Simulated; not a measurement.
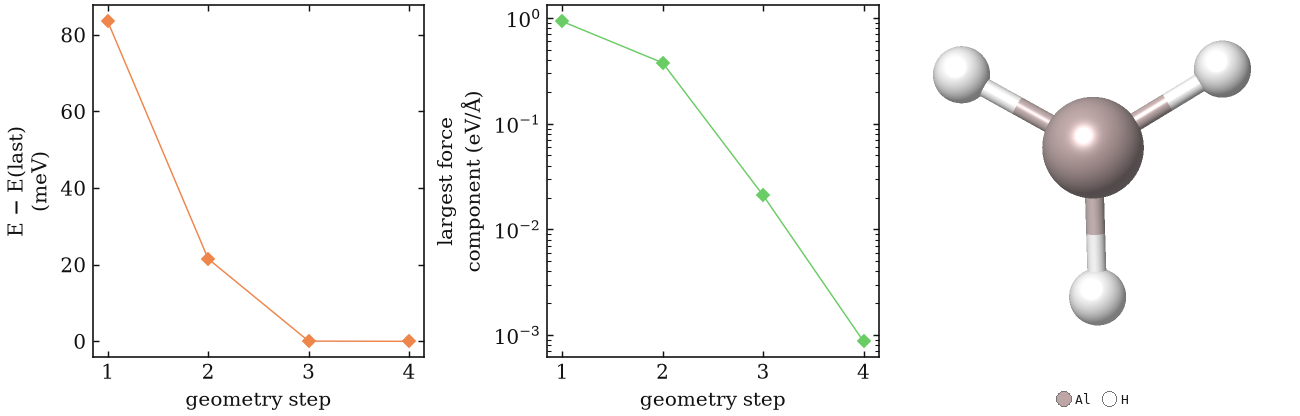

Beside the plot: the molecule at the start.

History of a geometry optimisation.

AlH3; RKS PBE0-D4/def2-TZVP.

> How did it end, and what did it gain?

The optimisation met its thresholds at geometry 4, counting the start as the first. The energy fell by about 84 meV from the first step to the last. The largest force on an atom goes from about 0.93 eV/Å at the start to 9 × 10⁻⁴ eV/Å at the end.

The PBE0-D4/def2-TZVP relaxation behind this (4 atoms in its input) took 1.7 s of wall time on 2 threads of Arm Neoverse V1. The host was shared, so the time is rough. The program was a development build.
